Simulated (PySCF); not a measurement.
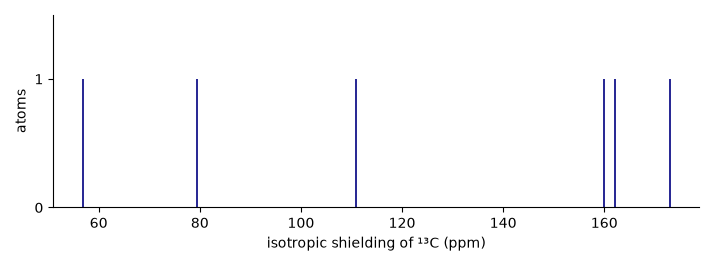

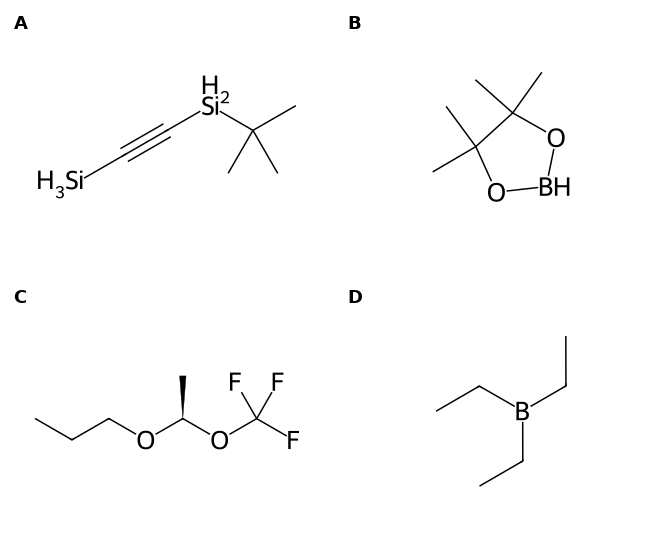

The sticks are computed shieldings of one of the molecules, for one fixed geometry (GFN2-xTB) with near-equal lines merged to their mean. Low shielding means a high chemical shift. Method: GIAO PBE0/pcSseg-1 NMR shielding, non-relativistic, gas phase (PySCF 2.14.0).

> Which molecule gives this pattern?

C, `CCCO[C@@H](C)OC(F)(F)F`. Its 6 C atoms give lines at 56.8, 79.4, 110.8, 159.9, 162.2, 172.9 ppm.

The geometry is semi-empirical. Around B such bond lengths and angles can be off by a tenth of an ångström or more and by several degrees, and values that hang on the shape move with them.

Time and hardware: 4 timed runs behind this (PBE0/pcSseg-1 NMR shielding; inputs of 22 atoms) took 25 to 68 s of wall time each, on one thread (processor not recorded).
